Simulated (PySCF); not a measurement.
# C₂H₆BFN₂: core binding energies at several levels of theory, part 4 of 4

PySCF 2.14.0. Atoms count from 0.

## Step 10: Core holes by ΔSCF: SCAN, non-relativistic

What the job is given:

```
{"job": {"kind": "xps", "x2c": false}, "charge": 0, "multiplicity": 1}
C      1.800746     1.029973    -0.057975
N      0.720814     0.516428    -0.461641
C      0.235211    -0.685099     0.161883
B     -1.265178    -0.526612     0.650294
N     -2.014964     0.598031     0.327628
F     -1.812129    -1.520318     1.370269
H      2.168696     1.958041    -0.519096
H      2.419948     0.589454     0.750265
H      0.210736    -1.488394    -0.599837
H      0.881835    -1.056841     0.985655
H     -1.601330     1.323351    -0.244936
H     -2.983182     0.729373     0.585386
```

Level: delta-SCF UKS SCAN, pcX-2 on the ionised atom, pcseg-1 elsewhere, non-relativistic.

The log of the run:

```text
ground state, core basis on atom 0 (C), 145 functions
  cycle   1  E = -313.86233362  |g| = 6.14e-01
  cycle   2  E = -313.76394877  |g| = 9.26e-01
  cycle   3  E = -313.93328165  |g| = 1.89e-01
  cycle   4  E = -313.94082480  |g| = 5.77e-02
  cycle   5  E = -313.94145495  |g| = 2.22e-02
  cycle   6  E = -313.94156319  |g| = 5.03e-03
  cycle   7  E = -313.94156900  |g| = 2.04e-03
  cycle   8  E = -313.94156950  |g| = 8.33e-04
  cycle   9  E = -313.94156921  |g| = 2.03e-04
  E(ground) = -313.94910289 Eh
hole in C 1s of atom 0
  cycle   1  E = -302.66250864  |g| = 1.50e+00
  cycle   2  E = -300.54605059  |g| = 2.17e+00
  cycle   3  E = -302.79932324  |g| = 9.32e-01
  cycle   4  E = -303.14506757  |g| = 4.20e-01
  cycle   5  E = -303.19709029  |g| = 2.66e-01
  cycle   6  E = -303.22706750  |g| = 6.87e-02
  cycle   7  E = -303.22884902  |g| = 3.41e-02
  cycle   8  E = -303.22939565  |g| = 1.18e-02
  cycle   9  E = -303.22950904  |g| = 5.67e-03
  cycle  10  E = -303.22955145  |g| = 4.18e-03
  cycle  11  E = -303.22957770  |g| = 2.54e-03
  cycle  12  E = -303.22958830  |g| = 1.40e-03
  cycle  13  E = -303.22958977  |g| = 3.40e-04
  E(ion) = -303.23631042 Eh   <S^2> = 0.8076   hole on atom = 1.000   binding energy = 291.510 eV
ground state, core basis on atom 1 (N), 145 functions
  cycle   1  E = -313.95176555  |g| = 5.07e-02
  cycle   2  E = -313.95124902  |g| = 5.44e-02
  cycle   3  E = -313.95161969  |g| = 3.59e-02
  cycle   4  E = -313.95190788  |g| = 5.98e-03
  cycle   5  E = -313.95191736  |g| = 9.69e-04
  cycle   6  E = -313.95191686  |g| = 3.38e-04
  E(ground) = -313.95829448 Eh
hole in N 1s of atom 1
  cycle   1  E = -298.36793092  |g| = 1.86e+00
  cycle   2  E = -296.06661873  |g| = 2.48e+00
  cycle   3  E = -298.62667879  |g| = 9.36e-01
  cycle   4  E = -299.00999975  |g| = 4.11e-01
  cycle   5  E = -299.06175813  |g| = 1.64e-01
  cycle   6  E = -299.07286268  |g| = 5.39e-02
  cycle   7  E = -299.07403550  |g| = 1.96e-02
  cycle   8  E = -299.07419332  |g| = 5.99e-03
  cycle   9  E = -299.07422832  |g| = 3.01e-03
  cycle  10  E = -299.07424389  |g| = 1.77e-03
  cycle  11  E = -299.07424724  |g| = 1.42e-03
  cycle  12  E = -299.07424904  |g| = 3.11e-04
  E(ion) = -299.07982392 Eh   <S^2> = 0.7945   hole on atom = 1.000   binding energy = 404.864 eV
ground state, core basis on atom 2 (C), 145 functions
  cycle   1  E = -313.94024266  |g| = 3.99e-02
  cycle   2  E = -313.94017157  |g| = 2.32e-02
  cycle   3  E = -313.94011658  |g| = 2.76e-02
  cycle   4  E = -313.94027940  |g| = 6.44e-03
  cycle   5  E = -313.94029063  |g| = 5.38e-04
  cycle   6  E = -313.94029129  |g| = 1.88e-04
  E(ground) = -313.94748903 Eh
hole in C 1s of atom 2
  cycle   1  E = -302.69104243  |g| = 1.51e+00
  cycle   2  E = -301.78883143  |g| = 1.97e+00
  cycle   3  E = -303.15182802  |g| = 4.71e-01
  cycle   4  E = -303.18501407  |g| = 3.74e-01
  cycle   5  E = -303.24842512  |g| = 9.08e-02
  cycle   6  E = -303.25145199  |g| = 3.56e-02
  cycle   7  E = -303.25197697  |g| = 1.03e-02
  cycle   8  E = -303.25202093  |g| = 5.61e-03
  cycle   9  E = -303.25204006  |g| = 1.78e-03
  cycle  10  E = -303.25204367  |g| = 1.55e-03
  cycle  11  E = -303.25204593  |g| = 7.14e-04
  cycle  12  E = -303.25204616  |g| = 3.38e-04
  E(ion) = -303.25793751 Eh   <S^2> = 0.7701   hole on atom = 1.000   binding energy = 290.878 eV
ground state, core basis on atom 3 (B), 145 functions
  cycle   1  E = -313.93866176  |g| = 4.60e-02
  cycle   2  E = -313.93848084  |g| = 4.53e-02
  cycle   3  E = -313.93887185  |g| = 1.41e-02
  cycle   4  E = -313.93890452  |g| = 4.24e-03
  cycle   5  E = -313.93890921  |g| = 6.08e-04
  cycle   6  E = -313.93890863  |g| = 3.30e-04
  E(ground) = -313.94731441 Eh
hole in B 1s of atom 3
  cycle   1  E = -306.29979057  |g| = 1.17e+00
  cycle   2  E = -304.35388676  |g| = 1.95e+00
  cycle   3  E = -306.47254853  |g| = 6.46e-01
  cycle   4  E = -306.62561751  |g| = 3.57e-01
  cycle   5  E = -306.67157624  |g| = 2.06e-01
  cycle   6  E = -306.69128452  |g| = 5.04e-02
  cycle   7  E = -306.69258729  |g| = 1.73e-02
  cycle   8  E = -306.69274943  |g| = 1.14e-02
  cycle   9  E = -306.69283549  |g| = 6.75e-03
  cycle  10  E = -306.69287777  |g| = 4.82e-03
  cycle  11  E = -306.69290544  |g| = 2.33e-03
  cycle  12  E = -306.69291416  |g| = 1.54e-03
  cycle  13  E = -306.69291622  |g| = 3.46e-04
  E(ion) = -306.70337271 Eh   <S^2> = 0.8027   hole on atom = 1.000   binding energy = 197.118 eV
ground state, core basis on atom 4 (N), 145 functions
  cycle   1  E = -313.95245639  |g| = 4.61e-02
  cycle   2  E = -313.95240901  |g| = 2.32e-02
  cycle   3  E = -313.95239274  |g| = 2.46e-02
  cycle   4  E = -313.95249235  |g| = 4.99e-03
  cycle   5  E = -313.95249770  |g| = 7.67e-04
  cycle   6  E = -313.95249762  |g| = 1.74e-04
  E(ground) = -313.95794306 Eh
hole in N 1s of atom 4
  cycle   1  E = -298.38167552  |g| = 1.85e+00
  cycle   2  E = -297.56473231  |g| = 2.12e+00
  cycle   3  E = -298.97957235  |g| = 4.75e-01
  cycle   4  E = -299.01150605  |g| = 3.74e-01
  cycle   5  E = -299.06304740  |g| = 1.18e-01
  cycle   6  E = -299.06860408  |g| = 5.05e-02
  cycle   7  E = -299.06963955  |g| = 1.64e-02
  cycle   8  E = -299.06974167  |g| = 4.41e-03
  cycle   9  E = -299.06975216  |g| = 1.22e-03
  cycle  10  E = -299.06975242  |g| = 7.26e-04
  cycle  11  E = -299.06975345  |g| = 2.48e-04
  E(ion) = -299.07511331 Eh   <S^2> = 0.7637   hole on atom = 1.000   binding energy = 404.982 eV
ground state, core basis on atom 5 (F), 145 functions
  cycle   1  E = -313.97909538  |g| = 6.69e-02
  cycle   2  E = -313.97866870  |g| = 7.18e-02
  cycle   3  E = -313.97926254  |g| = 2.50e-02
  cycle   4  E = -313.97933647  |g| = 5.12e-03
  cycle   5  E = -313.97934277  |g| = 1.29e-03
  cycle   6  E = -313.97934234  |g| = 4.77e-04
  E(ground) = -313.98964902 Eh
hole in F 1s of atom 5
  cycle   1  E = -287.66734656  |g| = 2.57e+00
  cycle   2  E = -287.58857871  |g| = 2.12e+00
  cycle   3  E = -288.48050463  |g| = 4.05e-01
  cycle   4  E = -288.47648765  |g| = 3.76e-01
  cycle   5  E = -288.54628011  |g| = 4.95e-02
  cycle   6  E = -288.54727622  |g| = 2.36e-02
  cycle   7  E = -288.54756312  |g| = 6.24e-03
  cycle   8  E = -288.54757026  |g| = 5.05e-03
  cycle   9  E = -288.54758265  |g| = 4.70e-04
  E(ion) = -288.56517644 Eh   <S^2> = 0.7563   hole on atom = 1.000   binding energy = 691.835 eV
```

Wall time 39 s (1 thread of Arm Neoverse V1, shared host); peak memory 0.57 GiB.

Binding energies by hole, beside the orbital energy of the ground state; the difference holds orbital relaxation and, for a density functional, its self-interaction error:

```csv
hole,stands for,environment,ΔSCF (eV),−ε (eV),⟨S²⟩
C1s on C0,C0,C=N carbon,291.51,274.6,0.808
N1s on N1,N1,imine nitrogen,404.86,385.9,0.794
C1s on C2,C2,sp3 CH2 bonded to B and N,290.88,273.8,0.770
B1s on B3,B3,"boron bonded to C, F, N",197.12,181.0,0.803
N1s on N4,N4,"nitrogen bonded to B, 2 H",404.98,385.6,0.764
F1s on F5,F5,fluorine bonded to B,691.84,665.6,0.756
```

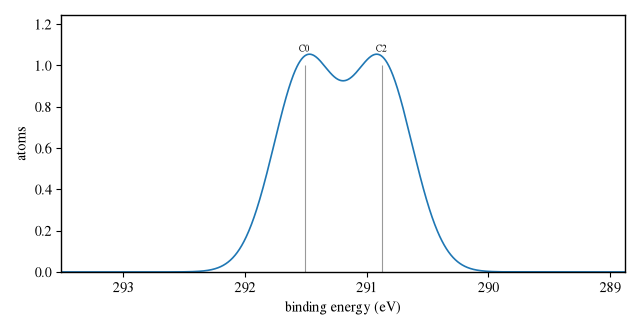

The C1s photoelectron lines, weighted by the number of atoms. Lines are broadened to a width of 0.60 eV (Gaussian).

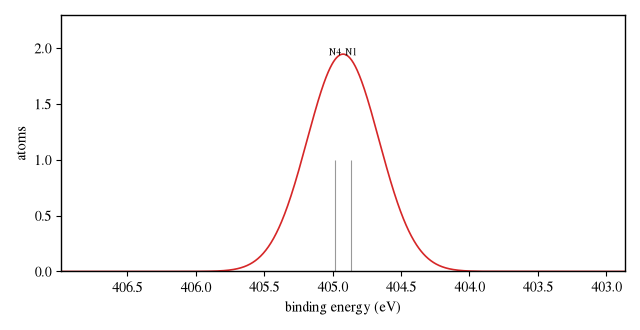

The N1s photoelectron lines, weighted by the number of atoms. Lines are broadened to a width of 0.60 eV (Gaussian).

## Step 11: Outcome

The summary covers parts 1 to 4.

```
                                                  quantity                    value
                                               point group                       C1
                      rotational constants (main isotopes)     7.72, 2.04, 1.70 GHz
                          C1s binding energies, SCAN/pcX-2  C0 291.61, C2 290.98 eV
                          N1s binding energies, SCAN/pcX-2  N4 405.19, N1 405.07 eV
                          B1s binding energies, SCAN/pcX-2             B3 197.16 eV
                          F1s binding energies, SCAN/pcX-2             F5 692.48 eV
                         C1s binding energies, B3LYP/pcX-2  C0 291.80, C2 291.04 eV
                         N1s binding energies, B3LYP/pcX-2  N4 405.14, N1 405.06 eV
                         B1s binding energies, B3LYP/pcX-2             B3 197.51 eV
                         F1s binding energies, B3LYP/pcX-2             F5 692.18 eV
                          C1s binding energies, PBE0/pcX-2  C0 291.22, C2 290.51 eV
                          N1s binding energies, PBE0/pcX-2  N4 404.65, N1 404.61 eV
                          B1s binding energies, PBE0/pcX-2             B3 196.81 eV
                          F1s binding energies, PBE0/pcX-2             F5 691.56 eV
                           C1s binding energies, PBE/pcX-2  C0 290.70, C2 290.09 eV
                           N1s binding energies, PBE/pcX-2  N4 404.31, N1 404.27 eV
                           B1s binding energies, PBE/pcX-2             B3 196.26 eV
                           F1s binding energies, PBE/pcX-2             F5 691.29 eV
C1s binding energies, HF/pcX-2 (standing for 1 of 2 atoms)             C2 290.85 eV
N1s binding energies, HF/pcX-2 (standing for 1 of 2 atoms)             N4 404.77 eV
                            F1s binding energies, HF/pcX-2             F5 691.68 eV
                          C1s binding energies, SCAN/pcX-1  C0 291.63, C2 290.98 eV
                          N1s binding energies, SCAN/pcX-1  N4 405.21, N1 405.07 eV
                          B1s binding energies, SCAN/pcX-1             B3 197.20 eV
                          F1s binding energies, SCAN/pcX-1             F5 692.68 eV
                      C1s binding energies, SCAN/def2-TZVP  C0 292.03, C2 291.36 eV
                      N1s binding energies, SCAN/def2-TZVP  N4 405.68, N1 405.62 eV
                      B1s binding energies, SCAN/def2-TZVP             B3 197.46 eV
                      F1s binding energies, SCAN/def2-TZVP             F5 693.19 eV
        C1s binding energies, SCAN/pcX-2, non-relativistic  C0 291.51, C2 290.88 eV
        N1s binding energies, SCAN/pcX-2, non-relativistic  N4 404.98, N1 404.86 eV
        B1s binding energies, SCAN/pcX-2, non-relativistic             B3 197.12 eV
        F1s binding energies, SCAN/pcX-2, non-relativistic             F5 691.84 eV
```

Single values in the summary come from the first sound run of each kind (SCAN/pcX-2), which need not be the best level. The start of the PBE0/def2-SVP relaxation was shaken at random by about 0.01 Å, so part of the energy gained, and of the first lengths quoted, undoes that. Relaxing lowered the energy by 0.122 eV in 11 steps; the close pair that moved most is C2–H8, from 1.069 to 1.107 Å. At B3LYP/pcX-2: C0 (C=N carbon) binds its C1s electron 0.76 eV more tightly than C2 (sp3 CH2 bonded to B and N). At B3LYP/pcX-2: the N1s levels computed lie within 0.08 eV of one another, too close to rank. At PBE0/pcX-2: the N1s levels computed lie within 0.03 eV of one another, too close to rank. At PBE/pcX-2: C0 (C=N carbon) binds its C1s electron 0.61 eV more tightly than C2 (sp3 CH2 bonded to B and N). At SCAN/pcX-1: C0 (C=N carbon) binds its C1s electron 0.65 eV more tightly than C2 (sp3 CH2 bonded to B and N). At SCAN/def2-TZVP: C0 (C=N carbon) binds its C1s electron 0.67 eV more tightly than C2 (sp3 CH2 bonded to B and N). At SCAN/def2-TZVP: the N1s levels computed lie within 0.06 eV of one another, too close to rank. At SCAN/pcX-2, non-relativistic: The N1s levels kept as sound span 0.12 eV, from N1 (imine nitrogen) up to N4 (nitrogen bonded to B, 2 H).
